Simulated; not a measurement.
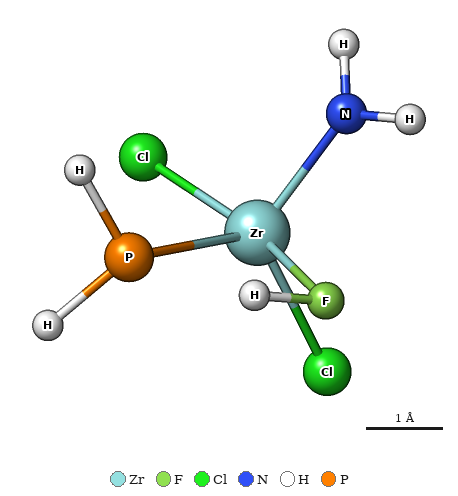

*The input geometry (ball-and-stick view, seen at a tilt). Sticks mark near contacts.*

Bond lengths as drawn: Cl–Zr 2.36 to 2.38 Å, F–H 1.11 Å, F–Zr 2.25 Å, H–N 1.02 Å, H–P 1.41 Å, N–Zr 2.01 Å and P–Zr 2.74 Å.

Molecular dynamics, with input and output: ZrPNH5Cl2F (part 1 of 5)

- system: ZrPNH5Cl2F
- method: RKS B3LYP/def2-SVP

It belongs to a series of runs on one base structure; here: dynamics from the highest image of the converged band.

### What the program printed
```
Engine: dft, x86_64-unknown-linux-gnu
Functional definition: B3LYP
  parameter a0 = 0.2
  parameter ax = 0.72
  parameter ac = 0.81
  exchange = (1 - a0 - ax)*slater_x + ax*b88_x + a0*exact_x
  correlation = (1 - ac)*vwn_rpa_c + ac*lyp_c
1443 factors; integrals over basis functions are off by at most 2.9e-4 eV
mean field evaluation 1: about -39887.4544 eV, gradient 6.7e1 eV
mean field evaluation 2: about -39833.7492 eV, gradient 1.6e2 eV
mean field evaluation 4: about -39896.1804 eV, gradient 1.3e1 eV
mean field evaluation 8: about -39896.6776 eV, gradient 5.9e-1 eV
mean field evaluation 16: about -39896.6785 eV, gradient 9.0e-5 eV
mean field -39896.67850357 eV, -1466.1758920663 hartree, gradient 3.1e-5 eV, S^2 0.000000; 0 other end points of the search recorded, 0 dependent functions left out
the calculation of the forces begins
reference -39896.67888120 eV, -1466.1759059439 hartree; 41, 41 occupied and 97, 97 virtual orbitals, 1443 factors
md step     0: t =     0.00 fs  T =   300.0 K  F+E_penalty+E_count = -39896.67850357 eV  E_kin = 0.349002 eV  conserved = -39896.32950157 eV  (31 SCF iters)
these checks for a lower state are left out or cut short: starts, cluster_reference, orbital_swaps, neighbouring_geometries, increment
1443 factors; integrals over basis functions are off by at most 2.9e-4 eV
mean field -39896.67317819 eV, -1466.1756963621 hartree, gradient 1.1e-5 eV, S^2 0.000000; 0 other end points of the search recorded, 0 dependent functions left out
the calculation of the forces begins
reference -39896.67355574 eV, -1466.1757102369 hartree; 41, 41 occupied and 97, 97 virtual orbitals, 1443 factors
md step     1: t =     0.50 fs  T =   295.5 K  F+E_penalty+E_count = -39896.67317819 eV  E_kin = 0.343731 eV  conserved = -39896.32944743 eV  (35 SCF iters)
[... from here on the SCF iterations and repeated set-up lines of each step are left out, up to the last step ...]
md step     2: t =     1.00 fs  T =   283.5 K  F+E_penalty+E_count = -39896.65904108 eV  E_kin = 0.329804 eV  conserved = -39896.32923743 eV  (34 SCF iters)
md step     3: t =     1.50 fs  T =   267.0 K  F+E_penalty+E_count = -39896.63948051 eV  E_kin = 0.310556 eV  conserved = -39896.32892459 eV  (34 SCF iters)
md step     4: t =     2.00 fs  T =   250.0 K  F+E_penalty+E_count = -39896.61942662 eV  E_kin = 0.290817 eV  conserved = -39896.32860994 eV  (35 SCF iters)
md step     5: t =     2.50 fs  T =   236.7 K  F+E_penalty+E_count = -39896.60378925 eV  E_kin = 0.275387 eV  conserved = -39896.32840235 eV  (34 SCF iters)
md step     6: t =     3.00 fs  T =   229.9 K  F+E_penalty+E_count = -39896.59580016 eV  E_kin = 0.267431 eV  conserved = -39896.32836902 eV  (34 SCF iters)
md step     7: t =     3.50 fs  T =   229.9 K  F+E_penalty+E_count = -39896.59599150 eV  E_kin = 0.267484 eV  conserved = -39896.32850724 eV  (34 SCF iters)
md step     8: t =     4.00 fs  T =   235.1 K  F+E_penalty+E_count = -39896.60224115 eV  E_kin = 0.273491 eV  conserved = -39896.32875019 eV  (35 SCF iters)
md step     9: t =     4.50 fs  T =   242.2 K  F+E_penalty+E_count = -39896.61078296 eV  E_kin = 0.281779 eV  conserved = -39896.32900406 eV  (34 SCF iters)
md step    10: t =     5.00 fs  T =   247.9 K  F+E_penalty+E_count = -39896.61763786 eV  E_kin = 0.288448 eV  conserved = -39896.32918942 eV  (34 SCF iters)
md step    11: t =     5.50 fs  T =   249.8 K  F+E_penalty+E_count = -39896.61983861 eV  E_kin = 0.290571 eV  conserved = -39896.32926728 eV  (35 SCF iters)
md step    12: t =     6.00 fs  T =   246.5 K  F+E_penalty+E_count = -39896.61604811 eV  E_kin = 0.286806 eV  conserved = -39896.32924233 eV  (35 SCF iters)
md step    13: t =     6.50 fs  T =   238.4 K  F+E_penalty+E_count = -39896.60651613 eV  E_kin = 0.277368 eV  conserved = -39896.32914848 eV  (34 SCF iters)
md step    14: t =     7.00 fs  T =   226.5 K  F+E_penalty+E_count = -39896.59258263 eV  E_kin = 0.263554 eV  conserved = -39896.32902838 eV  (34 SCF iters)
md step    15: t =     7.50 fs  T =   212.4 K  F+E_penalty+E_count = -39896.57603213 eV  E_kin = 0.247115 eV  conserved = -39896.32891692 eV  (35 SCF iters)
md step    16: t =     8.00 fs  T =   197.5 K  F+E_penalty+E_count = -39896.55856026 eV  E_kin = 0.229729 eV  conserved = -39896.32883135 eV  (29 SCF iters)
md step    17: t =     8.50 fs  T =   182.9 K  F+E_penalty+E_count = -39896.54150781 eV  E_kin = 0.212739 eV  conserved = -39896.32876907 eV  (29 SCF iters)
md step    18: t =     9.00 fs  T =   169.5 K  F+E_penalty+E_count = -39896.52589284 eV  E_kin = 0.197179 eV  conserved = -39896.32871399 eV  (31 SCF iters)
md step    19: t =     9.50 fs  T =   158.2 K  F+E_penalty+E_count = -39896.51264497 eV  E_kin = 0.183996 eV  conserved = -39896.32864934 eV  (29 SCF iters)
md step    20: t =    10.00 fs  T =   149.8 K  F+E_penalty+E_count = -39896.50283931 eV  E_kin = 0.174265 eV  conserved = -39896.32857396 eV  (28 SCF iters)
md step    21: t =    10.50 fs  T =   145.4 K  F+E_penalty+E_count = -39896.49768533 eV  E_kin = 0.169173 eV  conserved = -39896.32851271 eV  (28 SCF iters)
md step    22: t =    11.00 fs  T =   145.8 K  F+E_penalty+E_count = -39896.49812531 eV  E_kin = 0.169615 eV  conserved = -39896.32851005 eV  (28 SCF iters)
md step    23: t =    11.50 fs  T =   150.9 K  F+E_penalty+E_count = -39896.50415333 eV  E_kin = 0.175548 eV  conserved = -39896.32860545 eV  (27 SCF iters)
md step    24: t =    12.00 fs  T =   159.4 K  F+E_penalty+E_count = -39896.51423947 eV  E_kin = 0.185438 eV  conserved = -39896.32880173 eV  (26 SCF iters)
md step    25: t =    12.50 fs  T =   168.7 K  F+E_penalty+E_count = -39896.52531083 eV  E_kin = 0.196257 eV  conserved = -39896.32905388 eV  (26 SCF iters)
md step    26: t =    13.00 fs  T =   175.5 K  F+E_penalty+E_count = -39896.53346025 eV  E_kin = 0.204175 eV  conserved = -39896.32928514 eV  (36 SCF iters)
md step    27: t =    13.50 fs  T =   176.8 K  F+E_penalty+E_count = -39896.53513965 eV  E_kin = 0.205721 eV  conserved = -39896.32941900 eV  (36 SCF iters)
md step    28: t =    14.00 fs  T =   171.0 K  F+E_penalty+E_count = -39896.52834999 eV  E_kin = 0.198943 eV  conserved = -39896.32940711 eV  (36 SCF iters)
md step    29: t =    14.50 fs  T =   158.3 K  F+E_penalty+E_count = -39896.51339209 eV  E_kin = 0.184150 eV  conserved = -39896.32924235 eV  (36 SCF iters)
md step    30: t =    15.00 fs  T =   141.0 K  F+E_penalty+E_count = -39896.49295745 eV  E_kin = 0.163996 eV  conserved = -39896.32896190 eV  (36 SCF iters)
md step    31: t =    15.50 fs  T =   122.8 K  F+E_penalty+E_count = -39896.47152132 eV  E_kin = 0.142881 eV  conserved = -39896.32864072 eV  (28 SCF iters)
md step    32: t =    16.00 fs  T =   108.1 K  F+E_penalty+E_count = -39896.45414838 eV  E_kin = 0.125773 eV  conserved = -39896.32837537 eV  (28 SCF iters)
md step    33: t =    16.50 fs  T =   100.3 K  F+E_penalty+E_count = -39896.44498670 eV  E_kin = 0.116732 eV  conserved = -39896.32825428 eV  (26 SCF iters)
md step    34: t =    17.00 fs  T =   101.1 K  F+E_penalty+E_count = -39896.44591761 eV  E_kin = 0.117597 eV  conserved = -39896.32832083 eV  (28 SCF iters)
md step    35: t =    17.50 fs  T =   109.5 K  F+E_penalty+E_count = -39896.45590451 eV  E_kin = 0.127354 eV  conserved = -39896.32855089 eV  (28 SCF iters)
md step    36: t =    18.00 fs  T =   122.5 K  F+E_penalty+E_count = -39896.47137485 eV  E_kin = 0.142515 eV  conserved = -39896.32885941 eV  (29 SCF iters)
md step    37: t =    18.50 fs  T =   136.2 K  F+E_penalty+E_count = -39896.48752691 eV  E_kin = 0.158391 eV  conserved = -39896.32913603 eV  (36 SCF iters)
md step    38: t =    19.00 fs  T =   146.7 K  F+E_penalty+E_count = -39896.50001359 eV  E_kin = 0.170720 eV  conserved = -39896.32929365 eV  (36 SCF iters)
md step    39: t =    19.50 fs  T =   152.1 K  F+E_penalty+E_count = -39896.50627884 eV  E_kin = 0.176976 eV  conserved = -39896.32930322 eV  (31 SCF iters)
md step    40: t =    20.00 fs  T =   152.0 K  F+E_penalty+E_count = -39896.50601944 eV  E_kin = 0.176821 eV  conserved = -39896.32919868 eV  (36 SCF iters)
md step    41: t =    20.50 fs  T =   147.5 K  F+E_penalty+E_count = -39896.50069427 eV  E_kin = 0.171644 eV  conserved = -39896.32905001 eV  (36 SCF iters)
md step    42: t =    21.00 fs  T =   140.6 K  F+E_penalty+E_count = -39896.49248228 eV  E_kin = 0.163562 eV  conserved = -39896.32892062 eV  (35 SCF iters)
md step    43: t =    21.50 fs  T =   132.8 K  F+E_penalty+E_count = -39896.48332561 eV  E_kin = 0.154489 eV  conserved = -39896.32883615 eV  (28 SCF iters)
md step    44: t =    22.00 fs  T =   125.3 K  F+E_penalty+E_count = -39896.47452834 eV  E_kin = 0.145746 eV  conserved = -39896.32878257 eV  (28 SCF iters)
md step    45: t =    22.50 fs  T =   118.8 K  F+E_penalty+E_count = -39896.46693989 eV  E_kin = 0.138209 eV  conserved = -39896.32873125 eV  (28 SCF iters)
md step    46: t =    23.00 fs  T =   114.1 K  F+E_penalty+E_count = -39896.46136869 eV  E_kin = 0.132702 eV  conserved = -39896.32866620 eV  (28 SCF iters)
md step    47: t =    23.50 fs  T =   111.9 K  F+E_penalty+E_count = -39896.45882144 eV  E_kin = 0.130226 eV  conserved = -39896.32859525 eV  (27 SCF iters)
md step    48: t =    24.00 fs  T =   113.3 K  F+E_penalty+E_count = -39896.46038632 eV  E_kin = 0.131842 eV  conserved = -39896.32854419 eV  (27 SCF iters)
md step    49: t =    24.50 fs  T =   118.9 K  F+E_penalty+E_count = -39896.46683905 eV  E_kin = 0.138296 eV  conserved = -39896.32854256 eV  (28 SCF iters)
md step    50: t =    25.00 fs  T =   128.6 K  F+E_penalty+E_count = -39896.47818393 eV  E_kin = 0.149573 eV  conserved = -39896.32861140 eV  (28 SCF iters)
md step    51: t =    25.50 fs  T =   141.5 K  F+E_penalty+E_count = -39896.49333044 eV  E_kin = 0.164576 eV  conserved = -39896.32875466 eV  (28 SCF iters)
md step    52: t =    26.00 fs  T =   155.7 K  F+E_penalty+E_count = -39896.51004001 eV  E_kin = 0.181085 eV  conserved = -39896.32895540 eV  (28 SCF iters)
md step    53: t =    26.50 fs  T =   168.5 K  F+E_penalty+E_count = -39896.52520514 eV  E_kin = 0.196029 eV  conserved = -39896.32917572 eV  (36 SCF iters)
md step    54: t =    27.00 fs  T =   177.2 K  F+E_penalty+E_count = -39896.53546349 eV  E_kin = 0.206103 eV  conserved = -39896.32936017 eV  (35 SCF iters)
md step    55: t =    27.50 fs  T =   179.3 K  F+E_penalty+E_count = -39896.53807732 eV  E_kin = 0.208631 eV  conserved = -39896.32944611 eV  (34 SCF iters)
md step    56: t =    28.00 fs  T =   174.1 K  F+E_penalty+E_count = -39896.53189688 eV  E_kin = 0.202513 eV  conserved = -39896.32938434 eV  (35 SCF iters)
md step    57: t =    28.50 fs  T =   162.4 K  F+E_penalty+E_count = -39896.51808667 eV  E_kin = 0.188921 eV  conserved = -39896.32916594 eV  (35 SCF iters)
md step    58: t =    29.00 fs  T =   147.3 K  F+E_penalty+E_count = -39896.50021506 eV  E_kin = 0.171374 eV  conserved = -39896.32884107 eV  (35 SCF iters)
md step    59: t =    29.50 fs  T =   133.2 K  F+E_penalty+E_count = -39896.48343192 eV  E_kin = 0.154917 eV  conserved = -39896.32851539 eV  (31 SCF iters)
md step    60: t =    30.00 fs  T =   124.2 K  F+E_penalty+E_count = -39896.47283333 eV  E_kin = 0.144524 eV  conserved = -39896.32830947 eV  (27 SCF iters)
md step    61: t =    30.50 fs  T =   123.2 K  F+E_penalty+E_count = -39896.47162231 eV  E_kin = 0.143321 eV  conserved = -39896.32830180 eV  (28 SCF iters)
md step    62: t =    31.00 fs  T =   130.2 K  F+E_penalty+E_count = -39896.47992448 eV  E_kin = 0.151436 eV  conserved = -39896.32848855 eV  (27 SCF iters)
md step    63: t =    31.50 fs  T =   142.7 K  F+E_penalty+E_count = -39896.49485014 eV  E_kin = 0.166062 eV  conserved = -39896.32878791 eV  (28 SCF iters)
md step    64: t =    32.00 fs  T =   157.0 K  F+E_penalty+E_count = -39896.51172640 eV  E_kin = 0.182640 eV  conserved = -39896.32908686 eV  (35 SCF iters)
md step    65: t =    32.50 fs  T =   168.9 K  F+E_penalty+E_count = -39896.52582234 eV  E_kin = 0.196529 eV  conserved = -39896.32929362 eV  (36 SCF iters)
md step    66: t =    33.00 fs  T =   175.7 K  F+E_penalty+E_count = -39896.53377461 eV  E_kin = 0.204407 eV  conserved = -39896.32936762 eV  (36 SCF iters)
md step    67: t =    33.50 fs  T =   176.2 K  F+E_penalty+E_count = -39896.53424700 eV  E_kin = 0.204928 eV  conserved = -39896.32931941 eV  (36 SCF iters)
md step    68: t =    34.00 fs  T =   170.7 K  F+E_penalty+E_count = -39896.52781126 eV  E_kin = 0.198621 eV  conserved = -39896.32919065 eV  (36 SCF iters)
md step    69: t =    34.50 fs  T =   161.0 K  F+E_penalty+E_count = -39896.51633410 eV  E_kin = 0.187304 eV  conserved = -39896.32903057 eV  (36 SCF iters)
md step    70: t =    35.00 fs  T =   149.0 K  F+E_penalty+E_count = -39896.50221831 eV  E_kin = 0.173338 eV  conserved = -39896.32888038 eV  (36 SCF iters)
md step    71: t =    35.50 fs  T =   136.7 K  F+E_penalty+E_count = -39896.48775541 eV  E_kin = 0.158990 eV  conserved = -39896.32876531 eV  (35 SCF iters)
md step    72: t =    36.00 fs  T =   125.5 K  F+E_penalty+E_count = -39896.47472504 eV  E_kin = 0.146033 eV  conserved = -39896.32869203 eV  (29 SCF iters)
md step    73: t =    36.50 fs  T =   116.6 K  F+E_penalty+E_count = -39896.46427738 eV  E_kin = 0.135625 eV  conserved = -39896.32865239 eV  (29 SCF iters)
md step    74: t =    37.00 fs  T =   110.4 K  F+E_penalty+E_count = -39896.45705089 eV  E_kin = 0.128421 eV  conserved = -39896.32862998 eV  (28 SCF iters)
md step    75: t =    37.50 fs  T =   107.3 K  F+E_penalty+E_count = -39896.45341400 eV  E_kin = 0.124803 eV  conserved = -39896.32861145 eV  (28 SCF iters)
md step    76: t =    38.00 fs  T =   107.5 K  F+E_penalty+E_count = -39896.45365831 eV  E_kin = 0.125060 eV  conserved = -39896.32859792 eV  (28 SCF iters)
md step    77: t =    38.50 fs  T =   111.2 K  F+E_penalty+E_count = -39896.45797048 eV  E_kin = 0.129360 eV  conserved = -39896.32861004 eV  (28 SCF iters)
md step    78: t =    39.00 fs  T =   118.1 K  F+E_penalty+E_count = -39896.46611660 eV  E_kin = 0.137438 eV  conserved = -39896.32867883 eV  (28 SCF iters)
md step    79: t =    39.50 fs  T =   127.4 K  F+E_penalty+E_count = -39896.47698634 eV  E_kin = 0.148163 eV  conserved = -39896.32882299 eV  (31 SCF iters)
md step    80: t =    40.00 fs  T =   136.9 K  F+E_penalty+E_count = -39896.48833637 eV  E_kin = 0.159310 eV  conserved = -39896.32902661 eV  (27 SCF iters)
md step    81: t =    40.50 fs  T =   144.3 K  F+E_penalty+E_count = -39896.49705856 eV  E_kin = 0.167823 eV  conserved = -39896.32923514 eV  (36 SCF iters)
md step    82: t =    41.00 fs  T =   146.7 K  F+E_penalty+E_count = -39896.50002629 eV  E_kin = 0.170652 eV  conserved = -39896.32937473 eV  (36 SCF iters)
md step    83: t =    41.50 fs  T =   142.6 K  F+E_penalty+E_count = -39896.49522263 eV  E_kin = 0.165838 eV  conserved = -39896.32938466 eV  (36 SCF iters)
md step    84: t =    42.00 fs  T =   131.9 K  F+E_penalty+E_count = -39896.48266553 eV  E_kin = 0.153423 eV  conserved = -39896.32924254 eV  (36 SCF iters)
md step    85: t =    42.50 fs  T =   116.7 K  F+E_penalty+E_count = -39896.46472503 eV  E_kin = 0.135747 eV  conserved = -39896.32897778 eV  (36 SCF iters)
md step    86: t =    43.00 fs  T =   100.6 K  F+E_penalty+E_count = -39896.44564547 eV  E_kin = 0.116980 eV  conserved = -39896.32866571 eV  (28 SCF iters)
md step    87: t =    43.50 fs  T =    87.6 K  F+E_penalty+E_count = -39896.43036518 eV  E_kin = 0.101961 eV  conserved = -39896.32840429 eV  (28 SCF iters)
md step    88: t =    44.00 fs  T =    81.4 K  F+E_penalty+E_count = -39896.42298909 eV  E_kin = 0.094707 eV  conserved = -39896.32828176 eV  (27 SCF iters)
md step    89: t =    44.50 fs  T =    83.5 K  F+E_penalty+E_count = -39896.42544010 eV  E_kin = 0.097101 eV  conserved = -39896.32833915 eV  (28 SCF iters)
md step    90: t =    45.00 fs  T =    93.1 K  F+E_penalty+E_count = -39896.43682429 eV  E_kin = 0.108269 eV  conserved = -39896.32855489 eV  (28 SCF iters)
md step    91: t =    45.50 fs  T =   107.4 K  F+E_penalty+E_count = -39896.45376079 eV  E_kin = 0.124907 eV  conserved = -39896.32885417 eV  (28 SCF iters)
md step    92: t =    46.00 fs  T =   122.4 K  F+E_penalty+E_count = -39896.47152763 eV  E_kin = 0.142387 eV  conserved = -39896.32914112 eV  (36 SCF iters)
md step    93: t =    46.50 fs  T =   134.3 K  F+E_penalty+E_count = -39896.48554808 eV  E_kin = 0.156215 eV  conserved = -39896.32933342 eV  (36 SCF iters)
md step    94: t =    47.00 fs  T =   140.4 K  F+E_penalty+E_count = -39896.49267939 eV  E_kin = 0.163292 eV  conserved = -39896.32938744 eV  (36 SCF iters)
md step    95: t =    47.50 fs  T =   139.8 K  F+E_penalty+E_count = -39896.49191454 eV  E_kin = 0.162608 eV  conserved = -39896.32930668 eV  (36 SCF iters)
md step    96: t =    48.00 fs  T =   133.4 K  F+E_penalty+E_count = -39896.48435513 eV  E_kin = 0.155221 eV  conserved = -39896.32913426 eV  (35 SCF iters)
md step    97: t =    48.50 fs  T =   123.5 K  F+E_penalty+E_count = -39896.47256134 eV  E_kin = 0.143628 eV  conserved = -39896.32893362 eV  (36 SCF iters)
md step    98: t =    49.00 fs  T =   112.5 K  F+E_penalty+E_count = -39896.45958355 eV  E_kin = 0.130822 eV  conserved = -39896.32876160 eV  (28 SCF iters)
md step    99: t =    49.50 fs  T =   102.7 K  F+E_penalty+E_count = -39896.44808127 eV  E_kin = 0.119433 eV  conserved = -39896.32864804 eV  (31 SCF iters)
md step   100: t =    50.00 fs  T =    95.6 K  F+E_penalty+E_count = -39896.43984282 eV  E_kin = 0.111251 eV  conserved = -39896.32859204 eV  (28 SCF iters)
md step   101: t =    50.50 fs  T =    92.1 K  F+E_penalty+E_count = -39896.43576862 eV  E_kin = 0.107193 eV  conserved = -39896.32857556 eV  (27 SCF iters)
md step   102: t =    51.00 fs  T =    92.4 K  F+E_penalty+E_count = -39896.43612822 eV  E_kin = 0.107547 eV  conserved = -39896.32858157 eV  (27 SCF iters)
md step   103: t =    51.50 fs  T =    96.5 K  F+E_penalty+E_count = -39896.44082084 eV  E_kin = 0.112218 eV  conserved = -39896.32860302 eV  (28 SCF iters)
md step   104: t =    52.00 fs  T =   103.9 K  F+E_penalty+E_count = -39896.44948210 eV  E_kin = 0.120837 eV  conserved = -39896.32864481 eV  (28 SCF iters)
md step   105: t =    52.50 fs  T =   114.1 K  F+E_penalty+E_count = -39896.46142706 eV  E_kin = 0.132712 eV  conserved = -39896.32871524 eV  (28 SCF iters)
md step   106: t =    53.00 fs  T =   126.1 K  F+E_penalty+E_count = -39896.47553522 eV  E_kin = 0.146716 eV  conserved = -39896.32881931 eV  (28 SCF iters)
md step   107: t =    53.50 fs  T =   138.6 K  F+E_penalty+E_count = -39896.49018723 eV  E_kin = 0.161235 eV  conserved = -39896.32895257 eV  (28 SCF iters)
md step   108: t =    54.00 fs  T =   149.8 K  F+E_penalty+E_count = -39896.50334276 eV  E_kin = 0.174244 eV  conserved = -39896.32909873 eV  (36 SCF iters)
md step   109: t =    54.50 fs  T =   157.8 K  F+E_penalty+E_count = -39896.51280846 eV  E_kin = 0.183580 eV  conserved = -39896.32922809 eV  (35 SCF iters)
md step   110: t =    55.00 fs  T =   161.1 K  F+E_penalty+E_count = -39896.51670811 eV  E_kin = 0.187407 eV  conserved = -39896.32930094 eV  (35 SCF iters)
md step   111: t =    55.50 fs  T =   158.9 K  F+E_penalty+E_count = -39896.51409290 eV  E_kin = 0.184815 eV  conserved = -39896.32927811 eV  (35 SCF iters)
md step   112: t =    56.00 fs  T =   151.6 K  F+E_penalty+E_count = -39896.50552209 eV  E_kin = 0.176383 eV  conserved = -39896.32913915 eV  (35 SCF iters)
md step   113: t =    56.50 fs  T =   141.3 K  F+E_penalty+E_count = -39896.49333928 eV  E_kin = 0.164438 eV  conserved = -39896.32890150 eV  (36 SCF iters)
md step   114: t =    57.00 fs  T =   131.3 K  F+E_penalty+E_count = -39896.48136143 eV  E_kin = 0.152733 eV  conserved = -39896.32862881 eV  (28 SCF iters)
md step   115: t =    57.50 fs  T =   125.0 K  F+E_penalty+E_count = -39896.47387532 eV  E_kin = 0.145460 eV  conserved = -39896.32841526 eV  (27 SCF iters)
md step   116: t =    58.00 fs  T =   125.4 K  F+E_penalty+E_count = -39896.47419398 eV  E_kin = 0.145848 eV  conserved = -39896.32834585 eV  (27 SCF iters)
md step   117: t =    58.50 fs  T =   133.2 K  F+E_penalty+E_count = -39896.48337319 eV  E_kin = 0.154921 eV  conserved = -39896.32845205 eV  (28 SCF iters)
md step   118: t =    59.00 fs  T =   147.0 K  F+E_penalty+E_count = -39896.49974039 eV  E_kin = 0.171047 eV  conserved = -39896.32869313 eV  (28 SCF iters)
md step   119: t =    59.50 fs  T =   163.8 K  F+E_penalty+E_count = -39896.51951016 eV  E_kin = 0.190533 eV  conserved = -39896.32897750 eV  (35 SCF iters)
```

Run time: the B3LYP/def2-SVP dynamics run behind this (11 atoms in its input) needed 5.9 min (wall time) on 4 threads of Intel Xeon 6975P-C (Granite Rapids), with a peak memory of 0.41 GiB. Launch command: `dft run input.yaml --threads 4 --pin off --max-ram 5120MiB --backend cpu --events-out ev --progress --plain --runs-dir out`. The host was shared with other jobs. The program was a development build.
